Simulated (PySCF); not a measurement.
C2H7BO4Si: spin–spin coupling calculation

- system: C2H7BO4Si, SMILES CC(=O)O[SiH2]B(O)O
- method: mPW1PW91/MINI indirect spin-spin coupling, non-relativistic, gas phase (PySCF 2.14.0)

The geometry comes from this level: GFN2-xTB. Figures and captions count atoms from 1; the log counts them from 0 in places.

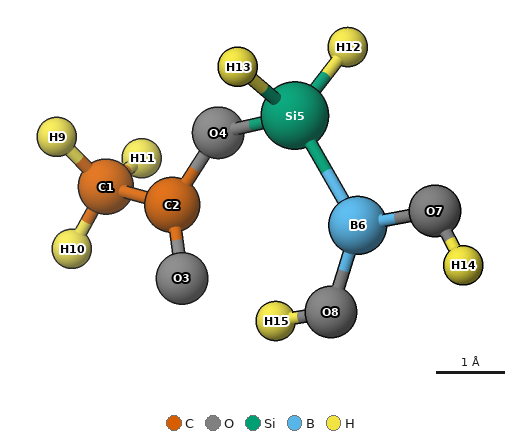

Figure 1. The structure (ball-and-stick view, seen at a tilt; atoms are numbered from 1 in the order of the input).

The input:
```
{"job": {"kind": "j", "xc": "mPW1PW91", "basis": "MINI"}, "charge": 0, "multiplicity": 1}
C      2.847235    -0.143873    -0.198119
C      1.348356    -0.187733    -0.332198
O      0.767606    -0.957270    -1.064970
O      0.742902     0.689209     0.428465
Si    -0.897499     1.110721     0.573712
B     -2.192371    -0.278433     0.006240
O     -3.465961    -0.119542     0.447806
O     -1.940119    -1.343791    -0.782653
H      3.200649     0.836285    -0.510651
H      3.299282    -0.916854    -0.811822
H      3.119144    -0.282597     0.845505
H     -0.831669     1.469757     1.993919
H     -0.901805     2.372338    -0.187437
H     -4.072669    -0.799099     0.143126
H     -1.027494    -1.441131    -1.089802
```

The first line tells a small driver script what to run in PySCF; the rest is the geometry in Å.

Launched with:
```bash
OMP_NUM_THREADS=1 python <driver script> task.json out
```

Log:
```
coarse grid: 13568 points
cycle   1  E = -690.7793920804  dE =  1.621e+00  |g| = 9.082e-01  |ddm| = 5.689e+00
cycle   2  E = -690.6660391713  dE =  1.134e-01  |g| = 1.163e+00  |ddm| = 3.042e+00
cycle   3  E = -691.0430681674  dE = -3.770e-01  |g| = 2.623e-01  |ddm| = 1.802e+00
cycle   4  E = -691.0617996849  dE = -1.873e-02  |g| = 6.662e-02  |ddm| = 4.522e-01
cycle   5  E = -691.0629824625  dE = -1.183e-03  |g| = 1.811e-02  |ddm| = 1.060e-01
cycle   6  E = -691.0630741057  dE = -9.164e-05  |g| = 6.026e-03  |ddm| = 3.345e-02
cycle   7  E = -691.0630846632  dE = -1.056e-05  |g| = 1.095e-03  |ddm| = 9.939e-03
cycle   8  E = -691.0630850466  dE = -3.835e-07  |g| = 1.670e-04  |ddm| = 2.011e-03
final grid: 127992 points
cycle   9  E = -691.1145489438  dE = -1.039e-05  |g| = 2.740e-03  |ddm| = 1.559e-02
cycle  10  E = -691.1145476551  dE =  1.289e-06  |g| = 3.606e-03  |ddm| = 9.788e-03
cycle  11  E = -691.1145512135  dE = -3.558e-06  |g| = 9.522e-04  |ddm| = 5.808e-03
cycle  12  E = -691.1145514810  dE = -2.675e-07  |g| = 1.600e-04  |ddm| = 1.593e-03
cycle  13  E = -691.1145514883  dE = -7.296e-09  |g| = 3.400e-05  |ddm| = 2.708e-04
cycle  14  E = -691.1145514886  dE = -3.120e-10  |g| = 1.765e-05  |ddm| = 7.672e-05
```

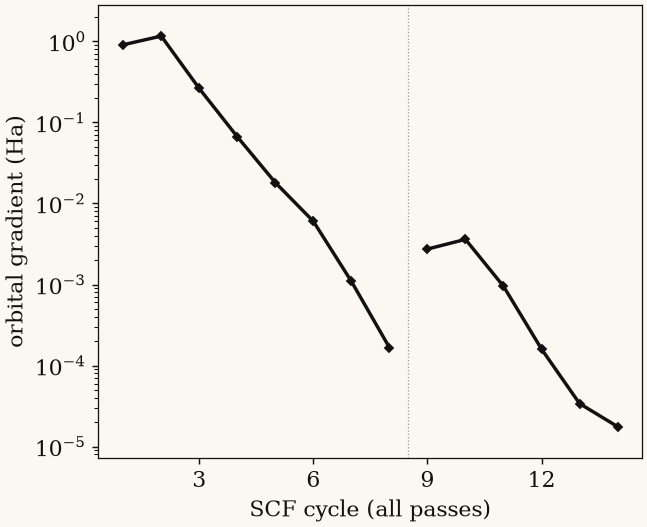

Figure 2. Convergence of the self-consistent field: orbital gradient against the SCF cycle. The dotted line marks the change from a coarse to the final integration grid. The first 8 cycles use a coarse grid, the final grid takes over at cycle 9, and the field converges after 14 cycles in all.

```
converged SCF energy = -691.1145514886

Indirect spin-spin couplings (Hz)
  i      j    bonds     total        FC       PSO       DSO        SD
  0 C    1 C    1     31.970    32.867    -1.206     0.310         -
  0 C    2 O    2     -0.443    -1.701     1.236     0.021         -
  0 C    3 O    2    -11.501   -11.977     0.490    -0.014         -
  0 C    4 Si   3     -1.989    -1.942    -0.016     0.058    -0.089
  0 C    6 O    5     -0.237    -0.265     0.002     0.026         -
  0 C    8 H    1     70.981    69.874     0.200     0.907         -
  0 C    9 H    1     73.639    72.598     0.147     0.894         -
  0 C   10 H    1     71.315    70.214     0.192     0.909         -
  0 C   11 H    4     -0.499    -0.305    -0.003    -0.192         -
  0 C   12 H    4     -0.430    -0.245    -0.004    -0.181         -
  1 C    2 O    1     35.732    25.512    10.427    -0.207         -
  1 C    3 O    1     22.783    16.468     6.553    -0.239         -
  1 C    4 Si   2      2.561     2.541     0.021     0.032    -0.032
  1 C    5 B    3      0.107     0.146    -0.051     0.022    -0.011
  1 C    7 O    4      0.228     0.131     0.094     0.004         -
  1 C    8 H    2     -4.554    -4.908     0.164     0.190         -
  1 C    9 H    2     -3.472    -3.548    -0.057     0.132         -
  1 C   10 H    2     -4.412    -4.745     0.152     0.181         -
  1 C   11 H    3      3.193     3.551    -0.014    -0.343         -
  1 C   12 H    3      0.636     0.875    -0.070    -0.169         -
  1 C   13 H    5     -0.320    -0.046    -0.019    -0.255         -
  1 C   14 H    5     -0.419    -0.359    -0.213     0.153         -
  2 O    4 Si   3     -0.247    -0.203    -0.109    -0.002     0.067
  2 O    5 B    4      0.233     0.205     0.059    -0.034     0.003
  2 O    8 H    3     -0.436    -0.939     0.304     0.198         -
  2 O    9 H    3      0.919     0.251     0.697    -0.028         -
  2 O   10 H    3     -0.459    -1.000     0.330     0.211         -
  2 O   11 H    4      0.185    -0.139     0.138     0.186         -
  2 O   12 H    4     -0.308    -0.572     0.183     0.082         -
  2 O   14 H    6      1.692     2.196     0.140    -0.644         -
  3 O    4 Si   1    -21.489   -18.765    -3.311     0.076     0.511
  3 O    5 B    2      0.148     0.183     0.054    -0.014    -0.076
  3 O    8 H    3      1.093     0.908     0.240    -0.055         -
  3 O    9 H    3     -3.766    -4.291     0.303     0.222         -
  3 O   10 H    3      1.113     0.941     0.243    -0.071         -
  3 O   11 H    2    -13.059   -12.427    -0.548    -0.084         -
  3 O   12 H    2     -5.357    -4.878    -0.444    -0.035         -
  3 O   13 H    4      0.343     0.158     0.005     0.180         -
  3 O   14 H    4      0.241    -0.202     0.556    -0.112         -
  4 Si   5 B    1    -65.918   -66.289     1.057    -0.194    -0.492
  4 Si   6 O    2     19.904    19.542     0.275     0.009     0.078
  4 Si   7 O    2     -1.060    -1.537     0.089     0.001     0.387
  4 Si   8 H    4      0.422     0.248     0.041     0.159    -0.026
  4 Si   9 H    4     -0.253    -0.460     0.002     0.245    -0.039
  4 Si  10 H    4      0.428     0.255     0.038     0.170    -0.035
  4 Si  11 H    1   -122.335  -122.921     1.180    -0.459    -0.135
  4 Si  12 H    1   -116.333  -116.966     1.219    -0.455    -0.131
  4 Si  13 H    3     -9.790   -10.091    -0.051     0.363    -0.011
  4 Si  14 H    3     -0.348    -0.210    -0.037    -0.102     0.001
  5 B    6 O    1      4.217    -0.080     4.631    -0.177    -0.156
  5 B    7 O    1      1.289    -3.236     4.812    -0.189    -0.098
  5 B    8 H    5     -0.172    -0.015     0.045    -0.201    -0.001
  5 B   11 H    2      2.172     2.216     0.036    -0.100     0.019
  5 B   12 H    2      3.220     3.207     0.045    -0.053     0.021
  5 B   13 H    2     -5.400    -3.808    -0.824    -0.727    -0.041
  5 B   14 H    2     -3.054    -1.761    -0.779    -0.576     0.063
  6 O   11 H    3      1.551     1.615    -0.079     0.015         -
  6 O   12 H    3     -0.288    -0.278    -0.071     0.062         -
  6 O   13 H    1    -19.539   -12.010    -6.771    -0.757         -
  6 O   14 H    3      0.061    -1.089     0.780     0.370         -
  7 O    8 H    6      0.184     0.032     0.051     0.100         -
  7 O   11 H    3      0.443     0.180     0.102     0.162         -
  7 O   12 H    3      0.091    -0.149     0.131     0.109         -
  7 O   13 H    3      0.797    -0.139     1.004    -0.069         -
  7 O   14 H    1    -30.041   -24.665    -4.558    -0.818         -
  8 H    9 H    2     -9.107    -7.696     0.726    -2.137         -
  8 H   10 H    2    -10.142    -8.946     0.718    -1.915         -
  8 H   11 H    5     -0.382     0.177     0.067    -0.626         -
  8 H   13 H    7     -0.724    -0.011     0.114    -0.827         -
  8 H   14 H    7     -0.497    -0.000     0.093    -0.590         -
  9 H   10 H    2     -9.015    -7.587     0.726    -2.155         -
  9 H   11 H    5     -0.872     0.024     0.162    -1.058         -
  9 H   12 H    5     -0.806    -0.018     0.153    -0.940         -
  9 H   13 H    7     -0.600     0.015     0.098    -0.713         -
 10 H   12 H    5     -0.581     0.171     0.118    -0.871         -
 10 H   13 H    7     -0.643    -0.005     0.095    -0.734         -
 10 H   14 H    7     -0.375    -0.013     0.060    -0.422         -
 11 H   12 H    2     -4.787    -3.607     0.017    -1.196         -
 11 H   13 H    4     -2.043    -0.595     0.148    -1.597         -
 11 H   14 H    4     -0.820     0.269     0.077    -1.166         -
 12 H   13 H    4     -1.454    -0.069     0.155    -1.540         -
 12 H   14 H    4     -0.551    -0.051     0.006    -0.507         -
 13 H   14 H    4     -2.910    -0.283     0.017    -2.644         -
```

Results in brief:

- outcome: converged
- total energy: −691.114551 hartree
- HOMO: −9.02 eV
- LUMO: −1.28 eV
- dipole moment: 0.90 D
- hardware: 1 CPU thread, shared host
- wall time: 5.5 s
- peak memory: 0.74 GiB

Settings chosen away from the usual ones: mPW1PW91/MINI.

Hardware: one thread of Arm Neoverse V2. The machine was shared with other jobs.
